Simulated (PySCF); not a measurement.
```yaml
atoms:
  - { symbol: Cl, position_ang: [-3.4214, -0.1371, -1.5740] }
  - { symbol: C, position_ang: [-1.9743, 0.0357, -0.6739] }
  - { symbol: C, position_ang: [-1.5440, -0.9185, 0.1394] }
  - { symbol: O, position_ang: [-0.4237, -0.8498, 0.8832] }
  - { symbol: Si, position_ang: [0.8069, 0.1864, 1.0988] }
  - { symbol: Cl, position_ang: [0.1660, 2.0253, 1.6126] }
  - { symbol: C, position_ang: [1.8695, 0.3985, -0.4810] }
  - { symbol: Cl, position_ang: [2.5036, -1.1924, -0.9987] }
  - { symbol: H, position_ang: [-1.4597, 0.9727, -0.8163] }
  - { symbol: H, position_ang: [-2.0783, -1.8500, 0.2746] }
  - { symbol: H, position_ang: [1.5036, -0.5013, 2.1656] }
  - { symbol: H, position_ang: [2.7355, 1.0363, -0.3189] }
  - { symbol: H, position_ang: [1.3119, 0.7946, -1.3293] }
```

Geometry: GFN2-xTB.

The calculation used PySCF, PBE0/def2-SVPD, SCF density, gas phase.

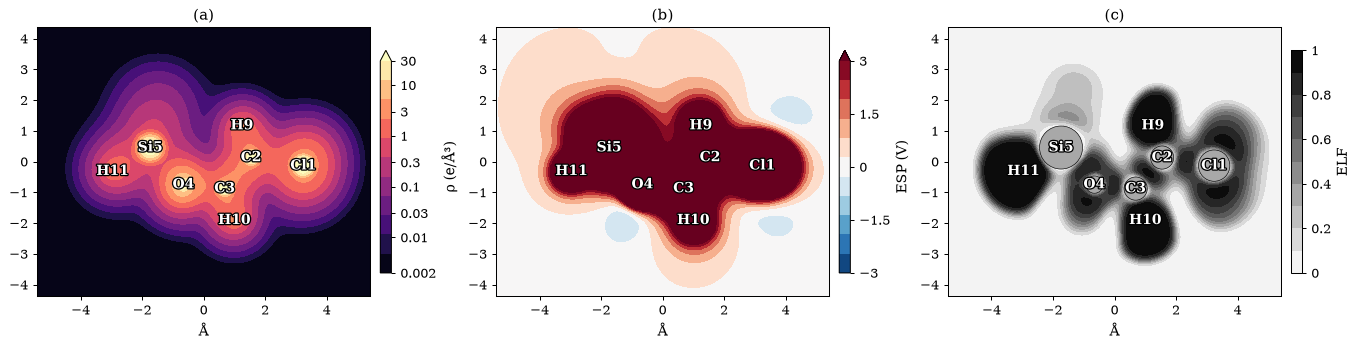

C3H5Cl3OSi. (a) total electron density; (b) molecular electrostatic potential; (c) ELF on the plane of atoms O4, C3 and H10. Grey discs cover the atomic cores in the ELF map.

### Interpret the plot.

Atoms in the plane: Cl, C, O, Si and H. C–C (1.33 Å): ρ at the midpoint is about 2.3 e/Å³; the ELF peaks at about 0.90 between the atoms: a multiple bond. C–O (1.35 Å): ρ is about 2.3 e/Å³ halfway, with its minimum of 1.9 e/Å³ about 0.5 Å from C; the ELF peaks at about 0.90 between the atoms: a polar covalent bond. Si–O (1.62 Å): the density is about 1.1 e/Å³ at the midpoint; the ELF peaks at about 0.85 between the atoms: a short, strongly polar bond. C–Cl (1.71 Å): ρ at the midpoint is about 1.5 e/Å³; the ELF peaks at about 0.90 between the atoms; a shared electron pair. C–H (1.08 Å): ρ is about 2 e/Å³ halfway; the ELF climbs to about 1 towards the hydrogen, as it does in any bond to H: a covalent bond by its length. The ELF also peaks beside O4 and Cl1, away from the bonds: lone-pair regions. Outside the dense part of the molecule the potential is most negative (−0.7 V) near O4.

Cost: the TDDFT PBE0/def2-SVPD run behind this (13 atoms in its input) took 87 s on one thread of Arm Neoverse V2, with a peak memory of 0.9 GiB. The host was shared, so the time is rough.
